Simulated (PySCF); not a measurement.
# Run report: C$_{2}$ClF$_{5}$, NMR shielding calculation

The run: NMR shielding calculation of C$_{2}$ClF$_{5}$ (chloropentafluoroethane). Method and program: GIAO PBE0/pcSseg-1 NMR shielding, non-relativistic, gas phase (PySCF 2.14.0).

The geometry comes from this level: GFN2-xTB, NEB image 0 of 0 to 8. It belongs to a series of runs on one base structure; here: NEB image 0 of 0 to 8. Figures and captions count atoms from 1; the log counts them from 0 in places.

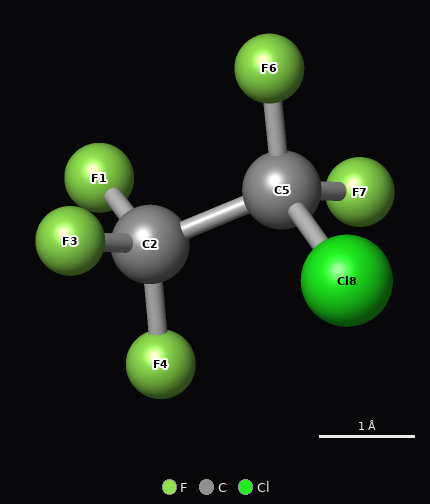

**Figure 1.** The input geometry (ball-and-stick view, seen at a tilt; atoms are numbered from 1 in the order of the input).

### Input
```
{"job": {"kind": "nmr", "xc": "PBE0", "basis": "pcSseg-1", "pop": false}, "charge": 0, "multiplicity": 1}
F     -1.545800    -0.298100    -0.880400
C     -0.767900    -0.051300     0.168000
F     -1.167300     1.089800     0.717900
F     -0.947900    -1.024800     1.053400
C      0.725500     0.036100    -0.254800
F      0.879200     1.000700    -1.166700
F      1.098400    -1.111900    -0.828400
Cl     1.734900     0.368700     1.166500
```

The first line tells a small driver script what to run in PySCF; the rest is the geometry in Å.

Run on 1 CPU thread, shared host.

Command:
```bash
OMP_NUM_THREADS=1 python <driver script> task.json out
```

### Output
```
coarse grid: 9232 points
cycle   1  E = -1034.5381457587  dE =  1.480e+00  |g| = 1.182e+00  |ddm| = 2.524e+00
cycle   2  E = -1034.1347530486  dE =  4.034e-01  |g| = 2.020e+00  |ddm| = 1.608e+00
cycle   3  E = -1034.7828432739  dE = -6.481e-01  |g| = 5.250e-02  |ddm| = 1.022e+00
cycle   4  E = -1034.7830660206  dE = -2.227e-04  |g| = 3.927e-02  |ddm| = 5.235e-02
cycle   5  E = -1034.7833340390  dE = -2.680e-04  |g| = 9.871e-03  |ddm| = 2.523e-02
cycle   6  E = -1034.7833478660  dE = -1.383e-05  |g| = 1.761e-03  |ddm| = 5.185e-03
cycle   7  E = -1034.7833483186  dE = -4.526e-07  |g| = 4.691e-04  |ddm| = 1.375e-03
final grid: 92184 points
cycle   8  E = -1034.8587111589  dE = -4.484e-05  |g| = 5.787e-03  |ddm| = 1.801e-02
cycle   9  E = -1034.8587057357  dE =  5.423e-06  |g| = 8.258e-03  |ddm| = 7.366e-03
cycle  10  E = -1034.8587164945  dE = -1.076e-05  |g| = 5.853e-04  |ddm| = 4.117e-03
cycle  11  E = -1034.8587165311  dE = -3.661e-08  |g| = 1.361e-04  |ddm| = 5.158e-04
cycle  12  E = -1034.8587165338  dE = -2.659e-09  |g| = 6.589e-05  |ddm| = 1.514e-04
cycle  13  E = -1034.8587165345  dE = -7.258e-10  |g| = 9.904e-06  |ddm| = 4.110e-05
```

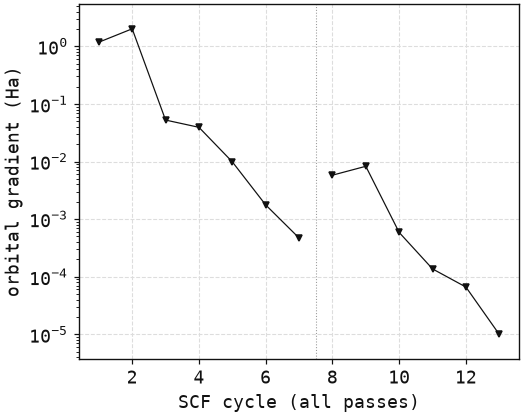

**Figure 2.** Convergence of the self-consistent field: orbital gradient against the SCF cycle. The dotted line marks the change from a coarse to the final integration grid. The first 7 cycles use a coarse grid, the final grid takes over at cycle 8, and the field converges after 13 cycles in all.

```
converged SCF energy = -1034.8587165345

GIAO shielding tensors (ppm)
atom      isotropic    diamagn.    paramagn.     s11        s22        s33       span
  0 F      275.437     470.843    -195.406    201.063    272.607    352.640    151.577
  1 C       60.528     239.177    -178.649     49.180     64.036     68.368     19.188
  2 F      266.039     471.008    -204.969    195.277    257.656    345.185    149.908
  3 F      266.081     471.018    -204.937    195.302    257.734    345.208    149.906
  4 C       53.632     239.724    -186.093     33.049     59.953     67.893     34.844
  5 F      254.374     470.779    -216.405    169.870    277.180    316.072    146.202
  6 F      254.338     470.790    -216.451    169.778    277.088    316.150    146.372
  7 Cl     618.663    1144.839    -526.176    345.864    470.757   1039.368    693.504
```

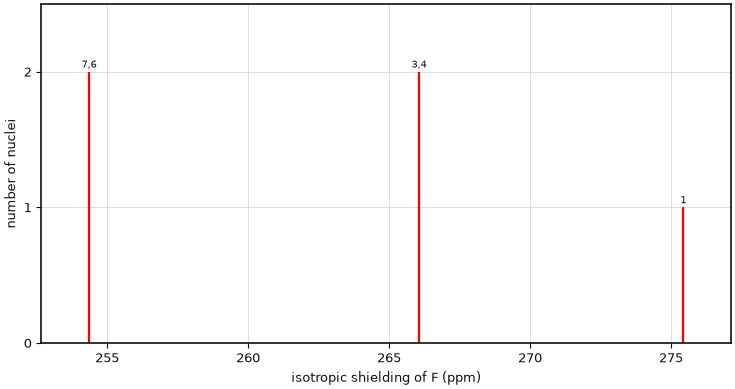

**Figure 3.** Isotropic shieldings of the fluorine nuclei in this fixed geometry, labelled by atom number; shielding grows to the right, so chemical shift grows to the left. The least shielded is F7 (254.3 ppm), the most shielded F1 (275.4 ppm).

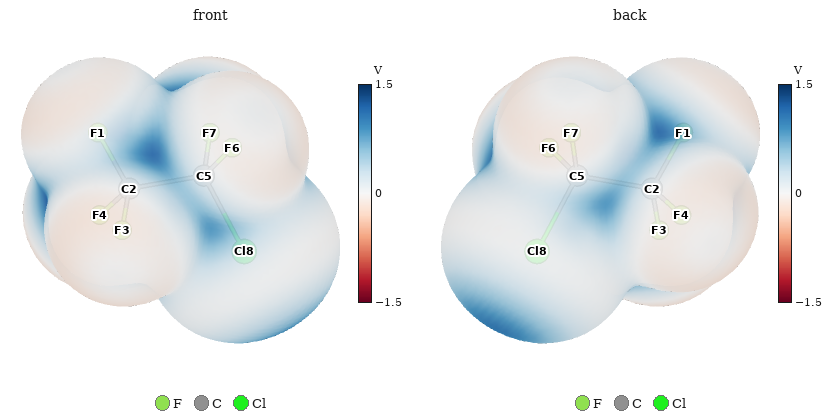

**Figure 4.** The molecular electrostatic potential painted on the density surface at 0.002 e/bohr³, seen at a tilt and from behind; red is negative and blue positive.

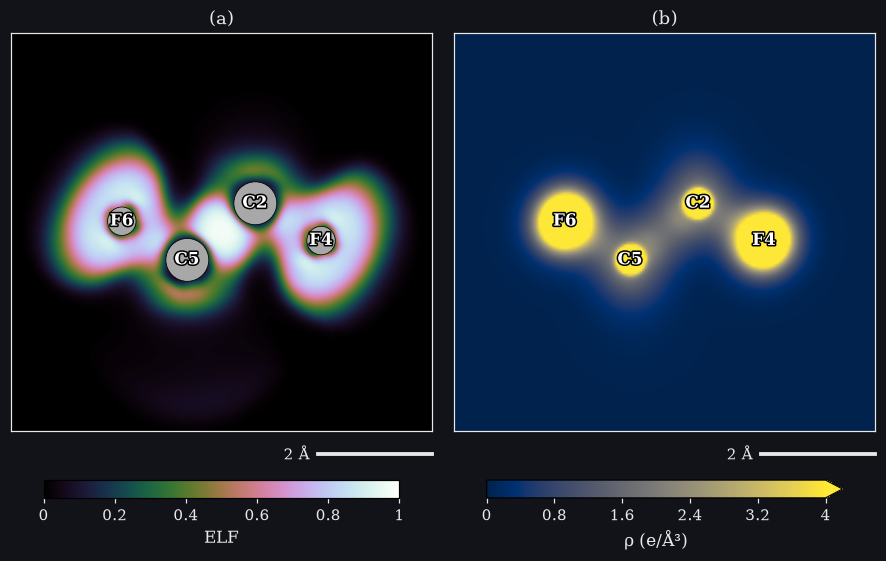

**Figure 5.** (a) electron localisation function; (b) electron density on the plane of atoms C2, C5 and F6. Grey discs, where drawn, cover atomic cores. The section cuts through C and F sites.

### Key numbers

```csv
quantity,value
outcome,converged
total energy,−1034.858717 hartree
HOMO,−10.22 eV
LUMO,−0.27 eV
dipole moment,0.32 D
"isotropic shielding, F",254.3 to 275.4 ppm
"isotropic shielding, C",53.6 to 60.5 ppm
"isotropic shielding, Cl",618.7 ppm
wall time,30 s
peak memory,0.69 GiB
```

Hardware: one thread of AMD EPYC. The machine was shared with other jobs.
